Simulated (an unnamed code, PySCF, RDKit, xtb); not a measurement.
# Which structure has the formula Si2H3O2F?, part 2 of 2

Given the formula Si2H3O2F and nothing else, which arrangement of the atoms is the most stable in the gas at 298.15 K, and what are its properties?

xtb, the unnamed code and PySCF; isolated molecules. The steps go on from the part before.

## Step 10: The final energy

Single points at CCSD(T)/def2-SVP + MP2/def2-TZVPP - MP2/def2-SVP on the refined geometries decide the order.

c719a, CCSD(T)/def2-SVP:

input.yaml

```yaml
crystal:
  periodic: [false, false, false]
  atoms:
    - {symbol: F, position_ang: [0.305799, -0.012165, 0.780938]}
    - {symbol: O, position_ang: [-1.200338, -2.148812, -0.028505]}
    - {symbol: O, position_ang: [-1.693106, -1.292054, 2.143011]}
    - {symbol: Si, position_ang: [-1.174431, -0.629795, 0.688742]}
    - {symbol: Si, position_ang: [-1.715458, -2.842070, 1.438810]}
    - {symbol: H, position_ang: [-2.038951, 0.397372, 0.087284]}
    - {symbol: H, position_ang: [-0.735455, -3.784212, 2.032903]}
    - {symbol: H, position_ang: [-3.075074, -3.431352, 1.362773]}
basis:
  gaussian:
    orbitals: def2-SVP
correlation:
  method: ccsd_t
  frozen_orbitals: {O: 1, F: 1, H: 0, Si: 5}
```

Command:

```
$ dft run input.yaml --threads 1 --pin off --max-ram 2610MiB --events-out events.jsonl --progress --plain --runs-dir runs
```

The log of the run, cut to the lines that bear on the results:

```text
Warning: RAYON_NUM_THREADS=1 ignored (pool sized by the plan → 1); use --threads N
Functional definition: HF
  name "HF"
[...]
864 factors; integrals over basis functions are off by at most 1.1e-3 eV
[...]
mean field -22547.34720837 eV, -828.5997267666 hartree, gradient 1.9e-6 eV, S^2 0.000000; 0 other end points of the search recorded, 0 dependent functions left out
13 core orbitals not correlated: weight in the atoms' cores, before any rotation towards them, 1.000 or more for the frozen orbitals, at most 0.000 for the correlated occupied ones
reference -22547.34720837 eV, -828.5997267666 hartree; 15, 15 occupied and 65, 65 virtual orbitals, 864 factors
second order -19.95271773 eV of doubles, -0.00000000 eV of singles
cycle   1  -20.01377023 eV  change   -6.1e-2 eV  update   1.1e-1
[...]
cycle   9  -20.65438918 eV  change   -1.0e-5 eV  update   2.0e-5
perturbative correction -0.46057689 eV, -0.0169258885 hartree
Total energy: -22568.46217444 eV, -829.3756874575 hartree
```

It took 5.1 s on 1 thread of Intel Xeon 6975P-C (Granite Rapids), shared host.

## Step 11: c719a at MP2/def2-TZVPP

input.yaml: that of step 10 with these lines changed.

```diff
@@ -1 +1,4 @@
+basis:
+  gaussian:
+    orbitals: def2-TZVPP
 crystal:
@@ -11,7 +14,4 @@
     - {symbol: H, position_ang: [-3.075074, -3.431352, 1.362773]}
-basis:
-  gaussian:
-    orbitals: def2-SVP
 correlation:
-  method: ccsd_t
+  method: mp2
   frozen_orbitals: {O: 1, F: 1, H: 0, Si: 5}
```

Command:

```
$ dft run input.yaml --threads 1 --pin off --max-ram 2610MiB --events-out events.jsonl --progress --plain --runs-dir runs
```

The log of the run, cut to the lines that bear on the results:

```text
Warning: RAYON_NUM_THREADS=1 ignored (pool sized by the plan → 1); use --threads N
Functional definition: HF
  name "HF"
[...]
1327 factors; integrals over basis functions are off by at most 1.1e-3 eV
[...]
mean field -22562.44917875 eV, -829.1547139416 hartree, gradient 3.9e-6 eV, S^2 0.000000; 0 other end points of the search recorded, 0 dependent functions left out
13 core orbitals not correlated: weight in the atoms' cores, before any rotation towards them, 1.000 or more for the frozen orbitals, at most 0.000 for the correlated occupied ones
reference -22562.44917875 eV, -829.1547139416 hartree; 15, 15 occupied and 191, 191 virtual orbitals, 1327 factors
second order -25.75336380 eV of doubles, -0.00000000 eV of singles
Total energy: -22588.20254255 eV, -830.1011326051 hartree
```

Wall time 4.8 s (1 thread of Intel Xeon 6975P-C (Granite Rapids), shared host).

## Step 12: c387b at CCSD(T)/def2-SVP

input.yaml

```yaml
crystal:
  periodic: [false, false, false]
  atoms:
    - symbol: F
      position_ang: [-0.346882, 1.546396, 1.016329]
    - symbol: O
      position_ang: [-2.863994, 2.004025, -0.389840]
    - symbol: O
      position_ang: [-0.857511, 3.669001, -0.453853]
    - symbol: Si
      position_ang: [-2.434471, 3.464640, -1.048078]
    - symbol: Si
      position_ang: [0.291176, 2.958852, 0.482913]
    - symbol: H
      position_ang: [-2.241406, 1.520202, 0.173989]
    - symbol: H
      position_ang: [0.588752, 3.786494, 1.675983]
    - symbol: H
      position_ang: [1.494842, 2.625494, -0.315195]
basis:
  gaussian:
    orbitals: def2-SVP
correlation:
  method: ccsd_t
  frozen_orbitals: {O: 1, F: 1, H: 0, Si: 5}
```

Command:

```
$ dft run input.yaml --threads 1 --pin off --max-ram 2610MiB --events-out events.jsonl --progress --plain --runs-dir runs
```

The log of the run, cut to the lines that bear on the results:

```text
Warning: RAYON_NUM_THREADS=1 ignored (pool sized by the plan → 1); use --threads N
Functional definition: HF
  name "HF"
[...]
869 factors; integrals over basis functions are off by at most 1.0e-3 eV
[...]
mean field -22546.35988082 eV, -828.5634431484 hartree, gradient 9.6e-7 eV, S^2 0.000000; 0 other end points of the search recorded, 0 dependent functions left out
13 core orbitals not correlated: weight in the atoms' cores, before any rotation towards them, 1.000 or more for the frozen orbitals, at most 0.000 for the correlated occupied ones
reference -22546.35988082 eV, -828.5634431484 hartree; 15, 15 occupied and 65, 65 virtual orbitals, 869 factors
second order -19.80506981 eV of doubles, -0.00000000 eV of singles
cycle   1  -20.01194609 eV  change   -2.1e-1 eV  update   1.2e-1
[...]
cycle  10  -20.68906254 eV  change   -1.0e-5 eV  update   9.8e-6
perturbative correction -0.45253942 eV, -0.0166305170 hartree
Total energy: -22567.50148278 eV, -829.3403826902 hartree
```

Wall time 5.7 s (1 thread of Intel Xeon 6975P-C (Granite Rapids), shared host).

## Step 13: The ranking

Energies in kcal/mol from c719a; G adds the thermal terms to the CCSD(T)/def2-SVP + MP2/def2-TZVPP - MP2/def2-SVP energy. The columns left of the relaxed level are at the tight-binding geometries.

| label | SMILES | spin | GFN2-xTB | HF/STO-3G | r2SCAN-D4/def2-SVP | PBE0-D3(BJ)/def2-SVP | HF/def2-SVP | MP2/def2-SVP | CCSD(T)/def2-SVP + MP2/def2-TZVPP - MP2/def2-SVP | G | share at equilibrium | T1 |
| --- | --- | --- | --- | --- | --- | --- | --- | --- | --- | --- | --- | --- |
| c719a | [F][SiH]1[O][SiH2][O]1 ‡ | singlet | 0.0 | 0.0 | 0.0 | 0.0 | 0.0 | 0.0 | 0.0 | 0.0 | 100.0 % | 0.013 |
| c387b | O[Si]O[SiH2]F | singlet | 21.6 | 20.9 | 25.9 | 24.0 | 22.8 | 26.2 | 28.4 | 27.3 | < 0.1 % | 0.015 |
| c298b | O[SiH2]O[Si]F | singlet | 25.8 | 21.0 | 27.1 | 25.1 | 23.9 | 27.1 | 29.4 | 27.8 | < 0.1 % | 0.015 |

‡ marks the bonded skeleton alone, with all bonds drawn single: no Lewis structure was assigned that passes a check against the bond lengths.

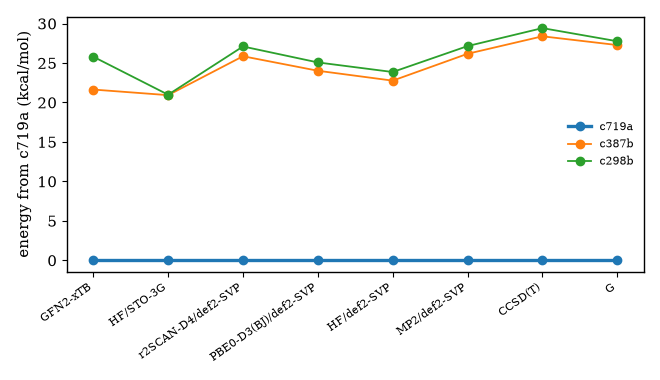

The finalists at each level, measured from c719a.

Lowest found: c719a, `[F][SiH]1[O][SiH2][O]1` ‡, a singlet of point group Cs. Bond lengths: F1–Si4 1.607 Å, O2–Si4 1.680 Å, O3–Si4 1.680 Å, O2–Si5 1.703 Å, O3–Si5 1.703 Å, Si4–H6 1.471 Å, Si5–H7 1.484 Å, Si5–H8 1.484 Å. Some angles: F1–Si4–O2 112.7°, F1–Si4–O3 112.7°, O2–Si4–O3 90.5°, Si4–O2–Si5 90.3°, Si4–O3–Si5 90.3°, O2–Si5–O3 89.0°, F1–Si4–H6 107.2°, O2–Si4–H6 116.6°, O3–Si4–H6 116.6°, O2–Si5–H7 113.8°.

```xyz
8

F     0.3058   -0.0122    0.7809
O    -1.2003   -2.1488   -0.0285
O    -1.6931   -1.2921    2.1430
Si   -1.1744   -0.6298    0.6887
Si   -1.7155   -2.8421    1.4388
H    -2.0390    0.3974    0.0873
H    -0.7355   -3.7842    2.0329
H    -3.0751   -3.4314    1.3628
```

‡ marks the bonded skeleton alone, with all bonds drawn single: no Lewis structure was assigned that passes a check against the bond lengths.

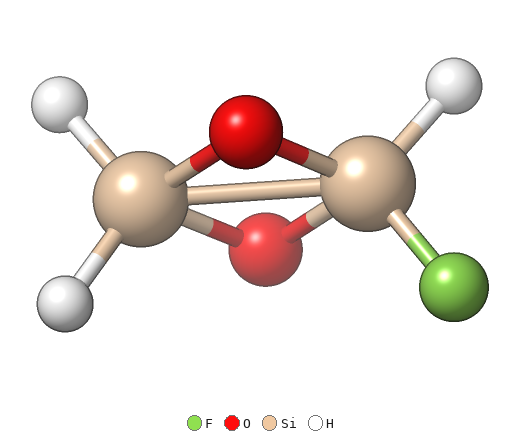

The lowest structure found, seen from a chosen angle (fluorine green, oxygen red, silicon light orange, hydrogen white).

## Step 14: Density, orbitals and dipole (PBE0/def2-TZVPD)

input.yaml

```yaml
crystal:
  periodic: [false, false, false]
  atoms:
    - {symbol: F, position_ang: [0.305799, -0.012165, 0.780938]}
    - {symbol: O, position_ang: [-1.200338, -2.148812, -0.028505]}
    - {symbol: O, position_ang: [-1.693106, -1.292054, 2.143011]}
    - {symbol: Si, position_ang: [-1.174431, -0.629795, 0.688742]}
    - {symbol: Si, position_ang: [-1.715458, -2.842070, 1.438810]}
    - {symbol: H, position_ang: [-2.038951, 0.397372, 0.087284]}
    - {symbol: H, position_ang: [-0.735455, -3.784212, 2.032903]}
    - {symbol: H, position_ang: [-3.075074, -3.431352, 1.362773]}
basis:
  gaussian:
    orbitals: def2-TZVPD
hamiltonian:
  xc: pbe0
output:
  forces: true
  orbitals: {seedname: orbitals}
```

Command:

```
$ dft run input.yaml --threads 1 --pin off --max-ram 2610MiB --events-out events.jsonl --progress --plain --runs-dir runs
```

The log of the run, cut to the lines that bear on the results:

```text
Warning: RAYON_NUM_THREADS=1 ignored (pool sized by the plan → 1); use --threads N
Functional definition: PBE0
  name "PBE0"
[...]
1310 factors; their error is unknown
[...]
mean field -22611.01321381 eV, -830.9394093124 hartree, gradient 1.9e-5 eV, S^2 0.000000; 0 other end points of the search recorded, 0 dependent functions left out
[...]
reference -22611.01325845 eV, -830.9394109527 hartree; 28, 28 occupied and 205, 205 virtual orbitals, 1310 factors
[...]
Atom 3 at    -1.174431    -0.629795     0.688742 Å, force     0.560609    -0.675324     0.393412 eV/Å
Atom 4 at    -1.715458    -2.842070     1.438810 Å, force     0.200295     0.899981    -0.309817 eV/Å
Atom 5 at    -2.038951     0.397372     0.087284 Å, force     0.067011    -0.068940     0.042457 eV/Å
Atom 6 at    -0.735455    -3.784212     2.032903 Å, force    -0.070437     0.079708    -0.047405 eV/Å
Atom 7 at    -3.075074    -3.431352     1.362773 Å, force     0.107217     0.055062     0.002630 eV/Å
Dipole moment:    -0.277495    -0.176531     0.006701 e Å
```

Wall time 8.7 s (1 thread of Intel Xeon 6975P-C (Granite Rapids), shared host); peak memory 0.64 GiB.

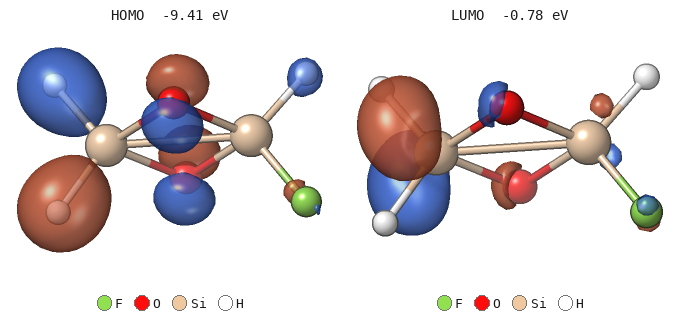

Frontier orbitals of this run, surfaces at ±0.2 Å^-3/2.

## Step 15: Frequencies after a tight-binding relaxation (GFN2-xTB)

start.xyz

```xyz
8
c719a
F      0.305799    -0.012165     0.780938
O     -1.200338    -2.148812    -0.028505
O     -1.693106    -1.292054     2.143011
Si    -1.174431    -0.629795     0.688742
Si    -1.715458    -2.842070     1.438810
H     -2.038951     0.397372     0.087284
H     -0.735455    -3.784212     2.032903
H     -3.075074    -3.431352     1.362773
```

Command:

```
$ xtb start.xyz --gfn 2 --ohess tight
```

The log of the run, cut to the lines that bear on the results:

```text
[...]
         ::                     SUMMARY                     ::
         :::::::::::::::::::::::::::::::::::::::::::::::::::::
         :: total energy             -18.079458536253 Eh    ::
         :: gradient norm              0.000059455574 Eh/a0 ::
         :: HOMO-LUMO gap              5.696684455247 eV    ::
         ::.................................................::
         :: SCC energy               -18.169754671712 Eh    ::
         :: -> isotropic ES            0.107533396867 Eh    ::
         :: -> anisotropic ES         -0.007797488955 Eh    ::
         :: -> anisotropic XC         -0.010664550265 Eh    ::
         :: -> dispersion             -0.005056450180 Eh    ::
         :: repulsion energy           0.090296135459 Eh    ::
         :: add. restraining           0.000000000000 Eh    ::
         :: total charge              -0.000000000000 e     ::
         :::::::::::::::::::::::::::::::::::::::::::::::::::::
[...]
          | TOTAL ENERGY              -18.079458536254 Eh   |
          | TOTAL ENTHALPY            -18.035384590711 Eh   |
          | TOTAL FREE ENERGY         -18.072078688668 Eh   |
          | GRADIENT NORM               0.000059475739 Eh/α |
[...]
```

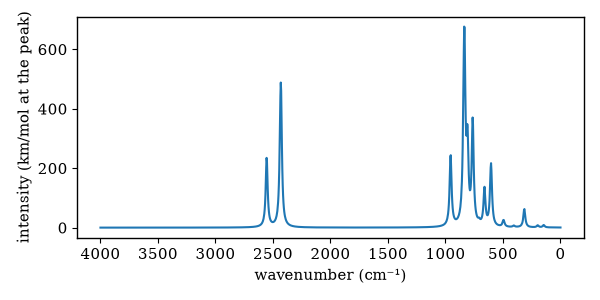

Harmonic infrared spectrum, unscaled, lines broadened by 10 cm⁻¹.

## Step 16: Electronic excitations (TD-CAM-B3LYP/def2-SVPD)

An in-house driver calls PySCF's response routines at TD-CAM-B3LYP/def2-SVPD; it has no typed input.

The log of the run:

```text
coarse grid: 8368 points
cycle   1  E = -830.5336161250  dE =  7.021e-01  |g| = 1.069e+00  |ddm| = 3.473e+00
cycle   2  E = -830.3758255995  dE =  1.578e-01  |g| = 1.441e+00  |ddm| = 2.468e+00
cycle   3  E = -830.7522370146  dE = -3.764e-01  |g| = 5.478e-02  |ddm| = 1.300e+00
cycle   4  E = -830.7527463234  dE = -5.093e-04  |g| = 3.324e-02  |ddm| = 1.281e-01
cycle   5  E = -830.7529202108  dE = -1.739e-04  |g| = 1.151e-02  |ddm| = 3.414e-02
cycle   6  E = -830.7529422356  dE = -2.202e-05  |g| = 8.429e-04  |ddm| = 1.228e-02
cycle   7  E = -830.7529424933  dE = -2.576e-07  |g| = 1.486e-04  |ddm| = 2.500e-03
final grid: 73992 points
cycle   8  E = -830.8703030940  dE = -6.695e-06  |g| = 1.093e-03  |ddm| = 1.927e-02
cycle   9  E = -830.8703030616  dE =  3.242e-08  |g| = 1.263e-03  |ddm| = 2.412e-03
cycle  10  E = -830.8703033044  dE = -2.428e-07  |g| = 9.079e-05  |ddm| = 8.797e-04
cycle  11  E = -830.8703033064  dE = -1.983e-09  |g| = 2.686e-05  |ddm| = 1.753e-04
cycle  12  E = -830.8703033066  dE = -1.332e-10  |g| = 1.749e-05  |ddm| = 5.333e-05
converged SCF energy = -830.8703033066

Static polarisability (au): isotropic 49.186, principal 42.719 47.216 57.622

Singlet excitations
state   eV       nm        f      main configurations
  1   7.3785    168.0   0.00043   H->L 0.94
  2   7.9135    156.7   0.00190   H-1->L 0.92
  3   7.9529    155.9   0.01478   H-2->L 0.89
  4   8.5174    145.6   0.01235   H->L+1 0.77, H->L+3 0.12
  5   8.8899    139.5   0.00048   H-3->L 0.48, H-2->L+1 0.32, H->L+4 0.08
  6   8.9403    138.7   0.01403   H-2->L+1 0.42, H-3->L 0.22, H-1->L+1 0.20
  7   8.9555    138.4   0.02916   H-1->L+1 0.66, H-3->L 0.10, H-2->L+1 0.10
  8   9.1025    136.2   0.12315   H->L+2 0.85

Triplet excitations (Tamm-Dancoff, eV): 6.9221 7.6599 7.6872
```

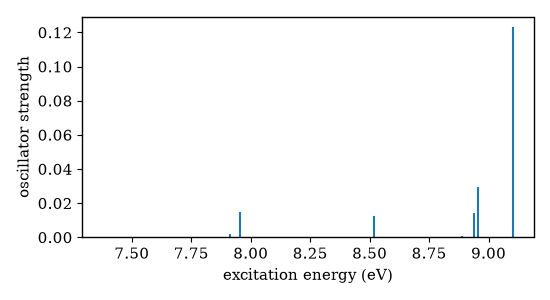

Vertical excitations as sticks.

The roots found:

| excited state | energy (eV) | strength |
| --- | --- | --- |
| 1 | 7.378 | 0.0004 |
| 2 | 7.913 | 0.0019 |
| 3 | 7.953 | 0.0148 |
| 4 | 8.517 | 0.0123 |
| 5 | 8.890 | 0.0005 |
| 6 | 8.940 | 0.0140 |
| 7 | 8.956 | 0.0292 |
| 8 | 9.102 | 0.1231 |

## Step 17: NMR shieldings (GIAO PBE0/pcSseg-1)

An in-house driver calls PySCF's response routines at GIAO PBE0/pcSseg-1; it has no typed input.

The log of the run:

```text
coarse grid: 8368 points
cycle   1  E = -830.4789832422  dE =  7.148e-01  |g| = 1.094e+00  |ddm| = 2.802e+00
cycle   2  E = -830.1850135766  dE =  2.940e-01  |g| = 1.683e+00  |ddm| = 1.825e+00
cycle   3  E = -830.6873051459  dE = -5.023e-01  |g| = 5.689e-02  |ddm| = 1.195e+00
cycle   4  E = -830.6875945606  dE = -2.894e-04  |g| = 4.700e-02  |ddm| = 7.848e-02
cycle   5  E = -830.6879238892  dE = -3.293e-04  |g| = 8.591e-03  |ddm| = 3.128e-02
cycle   6  E = -830.6879347766  dE = -1.089e-05  |g| = 8.110e-04  |ddm| = 6.943e-03
cycle   7  E = -830.6879349159  dE = -1.394e-07  |g| = 1.204e-04  |ddm| = 9.467e-04
final grid: 73992 points
cycle   8  E = -830.7404066786  dE = -1.035e-05  |g| = 7.697e-03  |ddm| = 9.829e-03
cycle   9  E = -830.7403929554  dE =  1.372e-05  |g| = 1.169e-02  |ddm| = 1.121e-02
cycle  10  E = -830.7404160982  dE = -2.314e-05  |g| = 3.641e-04  |ddm| = 7.164e-03
cycle  11  E = -830.7404161146  dE = -1.641e-08  |g| = 1.872e-04  |ddm| = 2.857e-04
cycle  12  E = -830.7404161195  dE = -4.931e-09  |g| = 2.069e-05  |ddm| = 1.189e-04
cycle  13  E = -830.7404161196  dE = -6.617e-11  |g| = 3.087e-06  |ddm| = 1.375e-05
converged SCF energy = -830.7404161196

GIAO shielding tensors (ppm)
atom      isotropic    diamagn.    paramagn.     s11        s22        s33       span
  0 F      288.434     473.916    -185.482    216.458    269.130    379.713    163.255
  1 O      201.805     396.624    -194.818    144.289    160.386    300.741    156.452
  2 O      201.805     397.190    -195.385    144.288    160.388    300.740    156.451
  3 Si     385.732     879.534    -493.802    365.291    375.683    416.223     50.932
  4 Si     344.282     878.699    -534.417    302.746    357.705    372.396     69.650
  5 H       26.253      28.865      -2.612     22.442     23.570     32.747     10.305
  6 H       25.766      27.892      -2.126     22.764     23.257     31.278      8.514
  7 H       25.821      26.511      -0.690     22.907     23.407     31.148      8.241
```

Isotropic shieldings (absolute, not shifts):

| atoms | shielding (ppm) |
| --- | --- |
| F1 | 288.4 |
| O2 | 201.8 |
| O3 | 201.8 |
| Si4 | 385.7 |
| Si5 | 344.3 |
| H6 | 26.25 |
| H7 | 25.77 |
| H8 | 25.82 |

## Step 18: The cation at the same geometry (PBE0/def2-TZVPD)

input.yaml: that of step 14 with these lines changed.

```diff
@@ -14,6 +14,7 @@
     orbitals: def2-TZVPD
+total_charge: 1
+magnetization:
+  spin_polarized: true
+  initial_magnetization: 1
 hamiltonian:
   xc: pbe0
-output:
-  forces: true
-  orbitals: {seedname: orbitals}
```

Command:

```
$ dft run input.yaml --threads 1 --pin off --max-ram 2610MiB --events-out events.jsonl --progress --plain --runs-dir runs
```

The log of the run, cut to the lines that bear on the results:

```text
Warning: RAYON_NUM_THREADS=1 ignored (pool sized by the plan → 1); use --threads N
Functional definition: PBE0
  name "PBE0"
[...]
1310 factors; their error is unknown
[...]
mean field -22599.41864869 eV, -830.5133169034 hartree, gradient 3.9e-6 eV, S^2 0.759106; 4 other end points of the search recorded, 0 dependent functions left out
reference -22599.41869149 eV, -830.5133184762 hartree; 28, 27 occupied and 205, 206 virtual orbitals, 1310 factors
Total energy: -22599.41869149 eV, -830.5133184762 hartree
```

Run time: 37 s. Hardware: 1 thread of Intel Xeon 6975P-C (Granite Rapids), shared host; peak memory 1.1 GiB.

Difference from the parent: 11.59 eV.

## Step 19: The anion at the same geometry (PBE0/def2-TZVPD)

input.yaml: that of step 18 with these lines changed.

```diff
@@ -12,9 +12,6 @@
 basis:
-  gaussian:
-    orbitals: def2-TZVPD
-total_charge: 1
-magnetization:
-  spin_polarized: true
-  initial_magnetization: 1
-hamiltonian:
-  xc: pbe0
+  gaussian: {orbitals: def2-TZVPD}
+total_charge: -1
+magnetization: {spin_polarized: true, initial_magnetization: 1}
+hamiltonian: {xc: {name: PBE0}}
+scf: {lower_state_search: "off"}
```

Command:

```
$ dft run input.yaml --threads 1 --pin off --max-ram 2610MiB --events-out events.jsonl --progress --plain --runs-dir runs
```

The log of the run, cut to the lines that bear on the results:

```text
Warning: RAYON_NUM_THREADS=1 ignored (pool sized by the plan → 1); use --threads N
Functional definition: PBE0
  name "PBE0"
[...]
1310 factors; their error is unknown
[...]
mean field -22610.32428812 eV, -830.9140917602 hartree, gradient 3.7e-6 eV, S^2 0.752721; 0 other end points of the search recorded, 0 dependent functions left out
reference -22610.32432895 eV, -830.9140932605 hartree; 29, 28 occupied and 204, 205 virtual orbitals, 1310 factors
Total energy: -22610.32432895 eV, -830.9140932605 hartree
Checks for a lower state left out: stability, starts, cluster_reference, orbital_swaps, neighbouring_geometries, increment
```

Wall time 8.7 s (1 thread of Intel Xeon 6975P-C (Granite Rapids), shared host); peak memory 0.68 GiB.

Parent less the species with the added electron: -0.69 eV. The extra electron isn't bound at this geometry, so the number measures the basis, not the molecule.

## Step 20: The triplet at the same geometry (PBE0/def2-TZVPD)

input.yaml: that of step 19 with these lines changed.

```diff
@@ -12,6 +12,8 @@
 basis:
-  gaussian: {orbitals: def2-TZVPD}
-total_charge: -1
-magnetization: {spin_polarized: true, initial_magnetization: 1}
-hamiltonian: {xc: {name: PBE0}}
-scf: {lower_state_search: "off"}
+  gaussian:
+    orbitals: def2-TZVPD
+magnetization:
+  spin_polarized: true
+  initial_magnetization: 2
+hamiltonian:
+  xc: pbe0
```

Command:

```
$ dft run input.yaml --threads 1 --pin off --max-ram 2610MiB --events-out events.jsonl --progress --plain --runs-dir runs
```

The log of the run, cut to the lines that bear on the results:

```text
Warning: RAYON_NUM_THREADS=1 ignored (pool sized by the plan → 1); use --threads N
Functional definition: PBE0
  name "PBE0"
[...]
1310 factors; their error is unknown
[...]
mean field -22604.31614871 eV, -830.6932967091 hartree, gradient 1.6e-5 eV, S^2 2.006351; 6 other end points of the search recorded, 0 dependent functions left out
reference -22604.31619471 eV, -830.6932983996 hartree; 29, 27 occupied and 204, 206 virtual orbitals, 1310 factors
Total energy: -22604.31619471 eV, -830.6932983996 hartree
```

It took 27 s on 1 thread of Intel Xeon 6975P-C (Granite Rapids), shared host; peak memory 0.79 GiB.

It lies 6.70 eV above the singlet.

## Step 21: Summary of results

What follows sums up all 2 parts.

| quantity | value |
| --- | --- |
| lowest structure found | [F][SiH]1[O][SiH2][O]1 ‡, singlet, Cs |
| next finalist | O[Si]O[SiH2]F, singlet, 27.3 kcal/mol higher in G |
| share at equilibrium, among the finalists | 100.0 % |
| funnel | 96 starts, 69 minima at GFN2-xTB, 13 screening runs, 1 rescued, 3 relaxed, 3 ranked |
| harmonic wavenumbers, lowest and highest (PBE0-D3(BJ)/def2-SVP) | 155 and 2361 cm⁻¹ |
| rotational constants, same geometry | 0.254, 0.08611, 0.07647 cm⁻¹ |
| dipole moment (PBE0/def2-TZVPD) | 1.58 D |
| HOMO energy (PBE0/def2-TZVPD) | -9.41 eV |
| LUMO energy (PBE0/def2-TZVPD) | -0.78 eV |
| HOMO–LUMO gap (PBE0/def2-TZVPD) | 8.63 eV |
| lowest excitation (TD-CAM-B3LYP/def2-SVPD) | 7.38 eV (f = 0.000) |
| strongest of the states computed, same level | 9.10 eV (f = 0.123) |
| lowest triplet excitation, same level, Tamm-Dancoff | 6.92 eV |
| vertical ionisation energy | 11.59 eV |
| vertical electron affinity | -0.69 eV (unbound: the value depends on the basis) |
| vertical triplet less singlet | +6.70 eV |

In words: The search ends on `[F][SiH]1[O][SiH2][O]1` ‡. The margin of 27.3 kcal/mol over the next finalist is beyond the usual error of the last level; it says nothing of structures that weren't ranked. HF/STO-3G, r2SCAN-D4/def2-SVP, PBE0-D3(BJ)/def2-SVP, HF/def2-SVP and MP2/def2-SVP already put its bonding pattern lowest among the structures in one piece; GFN2-xTB favours the singlet O=[SiH]O[SiH2]F (c246b, not a finalist). 3 minima inside the window were never screened. Lowest found is not proven lowest: the search is finite, and each finalist counts with one conformer. Patterns outside the rules of the enumeration were met only by chance. The lowest isomer need not be the one that is made and kept in a bottle, which depends on barriers.

‡ marks the bonded skeleton alone, with all bonds drawn single: no Lewis structure was assigned that passes a check against the bond lengths.
